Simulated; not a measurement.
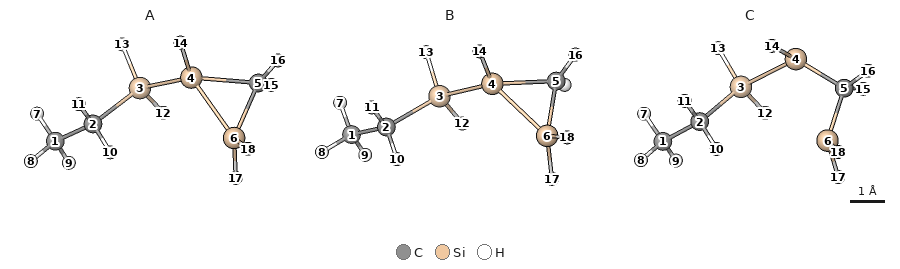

3 geometries from one relaxation of C3H12Si3, in shuffled order. Style: ball-and-stick. Shown at a tilt.

The run was meant to prepare an end point of a later path (inversion) calculation, from a guessed geometry; whether the relaxed structure still is that end point isn't judged here.

Method: RKS revPBE/6-31G. Settings: no spin polarisation; force threshold 0.015 eV/Å; at most 40 steps.

Order the frames from highest to lowest energy.

C, A, B. They are steps 0, 4, 18, at +55.9 kcal/mol, +3.08 kcal/mol relative to the last. The atom that moves furthest after the best rigid fit is H18 (1.02 Å). By element the largest moves are H 1.02 Å, Si 0.86 Å, C 0.53 Å. Among the contacts that change: Si4–Si6 2.712 → 2.338 Å, Si4–C5 1.702 → 1.977 Å, C5–Si6 1.739 → 1.958 Å, C2–Si3 1.868 → 1.950 Å. Bond angles that change, for instance: Si4–C5–Si6 104.1° → 72.9°, H15–C5–H16 100.9° → 112.0°, Si3–Si4–H14 107.9° → 116.9°. After 18 geometry steps the energy has fallen by 55.9 kcal/mol. Largest force component: 6.1 eV/Å at the start, 0.0099 eV/Å at the end. The forces were under the threshold at step 13 (counted from 0), but the run went on from there.

Limits of the set-up: the basis has no polarisation functions, which atoms past neon need.

Time and hardware: the revPBE/6-31G relaxation behind this (18 atoms in its input) took 3.7 min on one thread of Arm Neoverse N1, with a peak memory of 0.18 GiB. Command: `dft run input.yaml --threads 1 --pin off --max-ram 2048MiB --backend cpu --events-out ev --progress --plain --runs-dir out`. The host was shared, and the program was a development build.
